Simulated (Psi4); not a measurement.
**C3H5N (isocyanoethane) at PBE0/cc-pVDZ**

What is the vertical ionisation energy of C3H5N (isocyanoethane) at PBE0/cc-pVDZ? 

Program for the calculation: Psi4 1.11.

2 further runs of the same task are left out: 1 that didn't finish, 1 set aside as unsound or not needed.

## Step 1: The system as given

C3H5N has 9 atoms, charge 0, and is taken as a singlet. SMILES: `[C-]#[N+]CC`. The shape is that of a PBE0-D4/def2-TZVP optimisation.

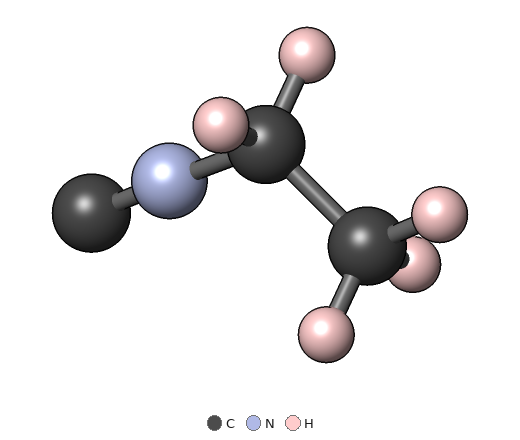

Viewed from a chosen angle; carbon dark grey, nitrogen light blue, hydrogen pink.

## Step 2: Energy and gradient at PBE0/cc-pVDZ

Contents of c3h5n.xyz:

```xyz
9
C3H5N
C      1.232650     0.046730    -2.266050
N      0.858980     0.253530    -1.182610
C      0.382160     0.480090     0.131970
C     -0.724640    -0.489270     0.504440
H      1.227830     0.386240     0.818170
H      0.029280     1.513070     0.189220
H     -0.368360    -1.519080     0.457970
H     -1.572560    -0.386940    -0.173920
H     -1.065320    -0.284360     1.520790
```

Contents of job.py:

```python
import psi4

psi4.set_memory(2200000000)
psi4.set_num_threads(1)
psi4.core.set_output_file('c3h5n.out', False)

with open('c3h5n.xyz') as f:
    atoms = ''.join(f.readlines()[2:])
geom = psi4.geometry('0 1\n' + atoms + 'symmetry c1')

psi4.set_options({
    'basis': 'cc-pVDZ',
    'reference': 'rks',
    'puream': True,
    'e_convergence': 1e-09,
    'd_convergence': 1e-08,
    'scf_type': 'pk',
    'dft_radial_points': 99,
    'dft_spherical_points': 590,
})

result, w = psi4.gradient('pbe0', return_wfn=True)
psi4.oeprop(w, 'MAYER_INDICES', 'MULLIKEN_CHARGES', 'QUADRUPOLE')
print('gradient / Eh bohr^-1')
print(result.np.round(6))
print(f'energy = {w.energy():.10f} Eh')
```

Run with:

```sh
python job.py
```

c3h5n.out:

```text
[...]
  Running in c1 symmetry.
[...]
  Nuclear repulsion =  105.715644660212362
[...]
  Multiplicity = 1
[...]
  Nalpha       = 15
  Nbeta        = 15
[...]
    Number of basis functions: 81
[...]
   @RKS iter   1:  -171.62440745577501   -4.40510e-01   7.64668e-03 DIIS/ADIIS
[...]
   @RKS iter  11:  -171.82969224039633   -5.20117e-12   4.10487e-09 DIIS
[...]
    Orbital Energies [Eh]
    ---------------------
    Doubly Occupied:
       1A    -14.422532     2A    -10.306190     3A    -10.257176
       4A    -10.249302     5A     -0.984121     6A     -0.826999
       7A     -0.705901     8A     -0.565009     9A     -0.511384
      10A     -0.462407    11A     -0.416355    12A     -0.407483
      13A     -0.345338    14A     -0.341494    15A     -0.305992
[...]
  @RKS Final Energy:  -171.82969224039633
   => Energetics <=
    Nuclear Repulsion Energy =            105.7156446602123623
    One-Electron Energy =                -439.4275822363115935
    Two-Electron Energy =                 180.6993522370368908
    DFT Exchange-Correlation Energy =     -18.8171069013339896
    Empirical Dispersion Energy =           0.0000000000000000
    VV10 Nonlocal Energy =                  0.0000000000000000
    Total Energy =                       -171.8296922403963265
[...]
  -Total Gradient:
     Atom            X                  Y                   Z
    ------   -----------------  -----------------  -----------------
       1       -0.009337593894     0.005123451845     0.026979344840
       2        0.008158103098    -0.004799728073    -0.024138394523
       3        0.002250539483     0.003490124820     0.001960393687
       4       -0.003043750761    -0.002926227853     0.000566117670
       5       -0.004214977257     0.000206890590    -0.003523304869
       6        0.001580220219    -0.005238931411    -0.000480976779
       7       -0.001839382358     0.005579403323     0.000266511393
       8        0.004591133201    -0.000467957651     0.003641104332
       9        0.001856193785    -0.000965312439    -0.005268591266
[...]
 Multipole Moments:
 ------------------------------------------------------------------------------------
     Multipole            Electronic (a.u.)      Nuclear  (a.u.)        Total (a.u.)
 ------------------------------------------------------------------------------------
 L = 1.  Multiply by 2.5417464519 to convert [e a0] to [Debye]
 Dipole X            :          2.8608206           -3.4250241           -0.5642035
 Dipole Y            :          0.7799471           -0.5891335            0.1908136
 Dipole Z            :         -4.0548513            5.4722932            1.4174419
 Magnitude           :                                                    1.5374904
 L = 2.  Multiply by 1.3450342976 to convert [e a0^2] to [Debye ang]
 Quadrupole XX       :        -92.1837193           73.5453707          -18.6383485
 Quadrupole XY       :        -23.3349307           23.4239632            0.0890325
[...]
  Mulliken Charges: (a.u.)
   Center  Symbol    Alpha    Beta     Spin     Total
       1     C     3.09696  3.09696  0.00000 -0.19392
       2     N     3.54039  3.54039  0.00000 -0.08077
       3     C     2.98341  2.98341  0.00000  0.03318
       4     C     3.04661  3.04661  0.00000 -0.09322
       5     H     0.46204  0.46204  0.00000  0.07591
       6     H     0.46204  0.46204  0.00000  0.07592
       7     H     0.46726  0.46726  0.00000  0.06547
       8     H     0.46726  0.46726  0.00000  0.06547
       9     H     0.47403  0.47403  0.00000  0.05195
   Total alpha = 15.00000, Total beta = 15.00000, Total charge =  0.00000
[...]
```

The script printed:

```text
gradient / Eh bohr^-1
[[-0.009338  0.005123  0.026979]
 [ 0.008158 -0.0048   -0.024138]
 [ 0.002251  0.00349   0.00196 ]
 [-0.003044 -0.002926  0.000566]
 [-0.004215  0.000207 -0.003523]
 [ 0.00158  -0.005239 -0.000481]
 [-0.001839  0.005579  0.000267]
 [ 0.004591 -0.000468  0.003641]
 [ 0.001856 -0.000965 -0.005269]]
energy = -171.8296922404 Eh
```

Run time: 34 s. Hardware: 1 thread of AMD EPYC 7R43 (Zen 3), shared host; peak memory 1.4 GiB.

## Step 3: The doublet cation

Contents of run.py:

```python
import psi4

psi4.set_memory('2200 MB')
psi4.set_num_threads(1)
psi4.set_output_file('c3h5n.out', False)

m = psi4.geometry("""
1 2
C      1.232650     0.046730    -2.266050
N      0.858980     0.253530    -1.182610
C      0.382160     0.480090     0.131970
C     -0.724640    -0.489270     0.504440
H      1.227830     0.386240     0.818170
H      0.029280     1.513070     0.189220
H     -0.368360    -1.519080     0.457970
H     -1.572560    -0.386940    -0.173920
H     -1.065320    -0.284360     1.520790
units angstrom
symmetry c1
no_reorient
no_com
""")

psi4.set_options({
    'basis': 'cc-pVDZ',
    'reference': 'uks',
    'puream': True,
    'e_convergence': 1e-09,
    'd_convergence': 1e-08,
    'scf_type': 'pk',
    'dft_radial_points': 99,
    'dft_spherical_points': 590,
    'maxiter': 100,
})

e, wfn = psi4.gradient("pbe0", molecule=m, return_wfn=True)
print('gradient / Eh bohr^-1')
print(e.np.round(6))
print(f'energy = {wfn.energy():.10f} Eh')
```

Run with:

```sh
python run.py
```

c3h5n.out, cut to the lines that bear on the results:

```text
[...]
  Running in c1 symmetry.
[...]
  Nuclear repulsion =  105.715644660212376
[...]
  Multiplicity = 2
[...]
  Nalpha       = 15
  Nbeta        = 14
[...]
    Number of basis functions: 81
[...]
   @UKS iter   1:  -171.20067189166778   -1.67746e-02   8.09714e-03 ADIIS/DIIS
[...]
   @UKS iter  17:  -171.42714397112135   -7.30438e-12   7.14196e-09 DIIS
[...]
   @S^2 Observed:                7.940247926E-01
[...]
  @UKS Final Energy:  -171.42714397112135
   => Energetics <=
    Nuclear Repulsion Energy =            105.7156446602123765
    One-Electron Energy =                -431.7064101362266229
    Two-Electron Energy =                 173.1188091555079609
    DFT Exchange-Correlation Energy =     -18.5551876506150784
    Empirical Dispersion Energy =           0.0000000000000000
    VV10 Nonlocal Energy =                  0.0000000000000000
    Total Energy =                       -171.4271439711213532
[...]
 Multipole Moments:
 ------------------------------------------------------------------------------------
     Multipole            Electronic (a.u.)      Nuclear  (a.u.)        Total (a.u.)
 ------------------------------------------------------------------------------------
 L = 1.  Multiply by 2.5417464519 to convert [e a0] to [Debye]
 Dipole X            :        -16.9425545           18.1503470            1.2077925
 Dipole Y            :         -2.9311616            3.2294286            0.2982670
 Dipole Z            :         27.0389978          -28.8067583           -1.7677605
 Magnitude           :                                                    2.1616436
[...]
  -Total Gradient:
     Atom            X                  Y                   Z
    ------   -----------------  -----------------  -----------------
       1        0.013634076069    -0.007419308132    -0.039319083507
       2       -0.018545422691     0.007207250750     0.048307649127
       3        0.012201167643     0.001271685993    -0.020969584332
       4       -0.001236365706     0.004384235509     0.010215144632
       5       -0.008834221942     0.000789812010     0.001135499343
       6       -0.000517228030    -0.007026019306     0.005499602086
       7       -0.001762752105     0.005624626983    -0.001776647553
       8        0.005630364113    -0.001326852390     0.002102303519
       9       -0.000569159304    -0.003503829092    -0.005192839293
[...]
```

On the terminal:

```text
gradient / Eh bohr^-1
[[ 0.013634 -0.007419 -0.039319]
 [-0.018545  0.007207  0.048308]
 [ 0.012201  0.001272 -0.02097 ]
 [-0.001236  0.004384  0.010215]
 [-0.008834  0.00079   0.001135]
 [-0.000517 -0.007026  0.0055  ]
 [-0.001763  0.005625 -0.001777]
 [ 0.00563  -0.001327  0.002102]
 [-0.000569 -0.003504 -0.005193]]
energy = -171.4271439711 Eh
```

It took 66 s on 1 thread of AMD EPYC 7R43 (Zen 3), shared host; peak memory 1.4 GiB.

## Step 4: Outcome

At PBE0/cc-pVDZ:

| quantity | value |
| --- | --- |
| singlet C3H5N: total energy | -171.82969 Eh |
| singlet C3H5N: dipole moment | 3.91 D |
| singlet C3H5N: HOMO energy | -8.33 eV |
| singlet C3H5N: LUMO energy | 1.04 eV |
| singlet C3H5N: HOMO–LUMO gap | 9.36 eV |
| singlet C3H5N: largest force on an atom | 1.492 eV/Å |
| doublet cation: total energy | -171.42714 Eh |
| doublet cation: HOMO energy (highest over α and β) | -15.39 eV |
| doublet cation: LUMO energy (lowest over α and β) | -13.15 eV |
| doublet cation: ⟨S²⟩ | 0.794 |
| doublet cation: largest force on an atom | 2.687 eV/Å |
| vertical ionisation energy (to the doublet cation) | 10.954 eV |

In words: The vertical ionisation energy comes to 10.95 eV (253 kcal/mol). The largest force (singlet C3H5N) is 1.49 eV/Å: the shape isn't a stationary point for this species at this level. −ε(HOMO) before ionisation, 8.33 eV, is 2.63 eV below this ionisation energy. Mulliken charges (singlet C3H5N) run from -0.19 on C1 to +0.08 on H6; they depend strongly on the basis.
